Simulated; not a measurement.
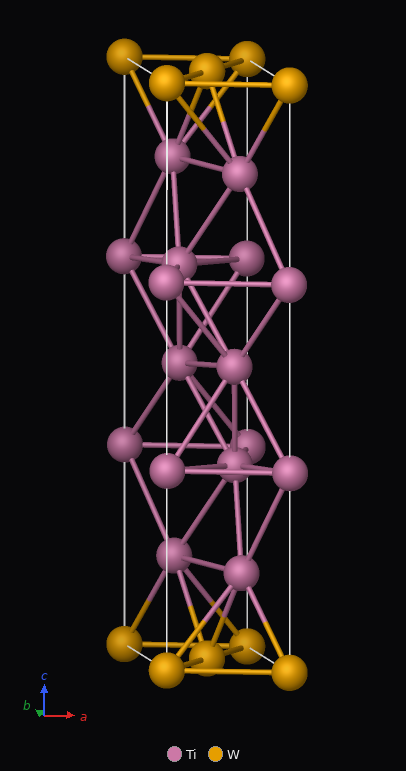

Crystal structure, ball-and-stick style, seen slightly off an axis. Thin lines show the conventional unit cell, with boundary atoms drawn in all their periodic places.

Ti₅W, space group P-1 (No. 2), a = 2.832 Å, b = 5.413 Å, c = 13.632 Å, α = 90.06°, β = 90.79°, γ = 102.93°. The cell started as a structure type filled with these elements by a generator (whether the compound takes this form wasn't checked). Earlier steps of the study, as a rule a relaxation of our own, may have changed the cell and positions, so they can lie some per cent off the listed ones. The program was used for an electronic-structure calculation on it.

This one geometry was computed with an electronic-structure code (DFT, plane waves, PAW) at three levels of theory: PBEsol, PBE and r2SCAN.

Q: Which level gives the highest pressure at this volume, and what does that say about its equilibrium volume?

A: Highest: PBE (0.0 GPa), which points to the largest equilibrium volume. Lowest, with the smallest volume: PBEsol (-5.1 GPa). Levels within 0.5 GPa of each other can't be told apart.

Q: How does the band gap change with the level of theory?

A: All levels give a metal.

Q: Collect the results in a table.

A:
| level | cutoff (eV) | k-mesh of the run's cell | gap (eV) | pressure (GPa) |
| --- | --- | --- | --- | --- |
| PBEsol | 420 | 14×8×4 | metal | -5.1 |
| PBE | 420 | 14×8×4 | metal | 0.0 |
| r2SCAN | 500 | 14×8×4 | metal | -1.2 |

Gaps are taken on the k-mesh, the band path or extra points of each run.

Wall-clock times with 12 atoms in the input: PBEsol single point, 3.4 min; PBE single point, 3.5 min; r2SCAN single point, 5.9 min. They ran on 4 threads of Intel Xeon Platinum 8259CL (Skylake/Cascade Lake). Launch command: `dft run input.yaml --threads 4 --pin off --max-ram 8192MiB --backend cpu --events-out ev --progress --plain --runs-dir out`. This isn't a like-for-like benchmark. The hosts were shared with other jobs. The program was a development build.
